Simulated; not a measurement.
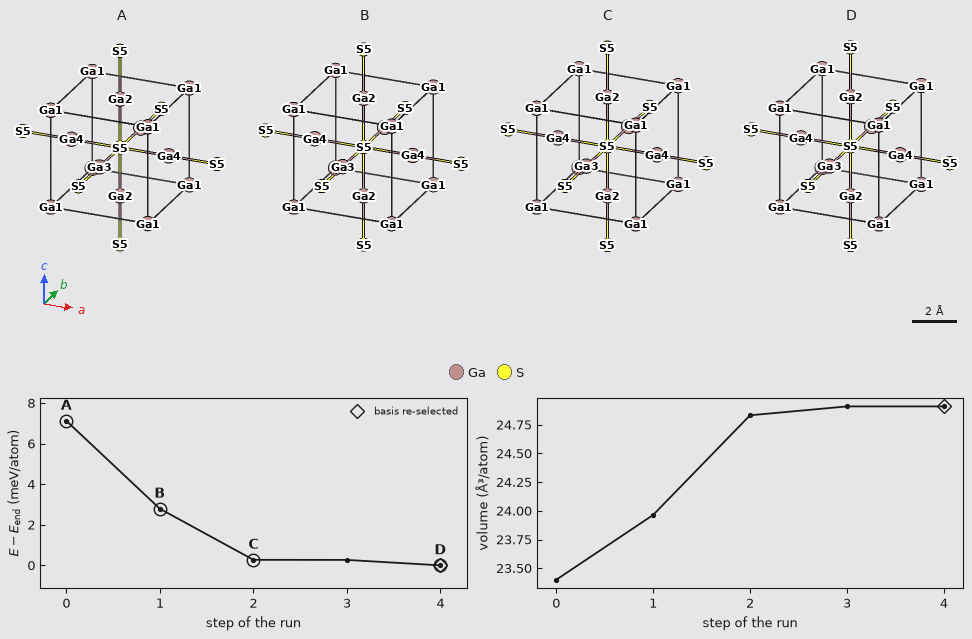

Frames of a relaxation of solid Ga$_{4}$S (a generated structure, set up in Pm-3m), marked on the history of the run. Style: ball-and-stick. Shown: the cell of the calculation, from a free direction.

Level of theory: DFT PBE, scalar-relativistic, plane waves, PAW. Set-up: plane-wave cutoff 420 eV; k-point mesh 8 × 8 × 8; occupations gaussian; smearing width 0.1 eV; no spin polarisation; cell and atoms relaxed; force threshold 0.01 eV/Å; at most 80 steps.

### Describe the path.

The energy falls by 7.1 meV per atom in 3 accepted moves (4 points after the start). All forces vanish by symmetry, so only the cell relaxes. Pressure: 1.59 GPa at the start and 0.00 GPa at the end. The SCF was repeated once at an unchanged geometry on a basis and grid sized afresh for the cell, which shifted the energy by 0.3 meV per atom at most. The atoms keep their places relative to the cell (all moves are under 0.005 Å). The drawn cell changes as follows: a = b = c 4.891 → 4.994 Å (+2.1 %); the volume changes by +6.5 %. Among the contacts that change: Ga2–S5 2.445 → 2.497 Å. The space group stays Pm-3m (No. 221). Energy changes below include the shifts from bases selected anew. From step 0 to 1: volume +2.4 %, energy −4.3 meV per atom. From step 1 to 2: volume +3.6 %, energy −2.5 meV per atom. From step 2 to 4: volume +0.3 %, energy −0.3 meV per atom.

| step | E − E(0), meV/atom | pressure, GPa | volume, Å³/atom | note |
| --- | --- | --- | --- | --- |
| 0 | 0.00 | 1.59 | 23.399 |  |
| 1 | -4.33 | 0.94 | 23.964 |  |
| 2 | -6.85 | 0.07 | 24.832 |  |
| 3 | -6.85 | 0.00 | 24.910 |  |
| 4 | -7.12 | 0.00 | 24.910 | same geometry, new basis |

Timing: the PBE cell relaxation behind this (5 atoms in its input) took 52 s of wall time on one thread of Intel Xeon Platinum 8259CL (Skylake/Cascade Lake), with a peak memory of 0.51 GiB. Launch command: `dft run input.yaml --threads 1 --pin off --max-ram 2048MiB --backend cpu --events-out ev --progress --plain --runs-dir out`. The host was shared, and the program was a development build.
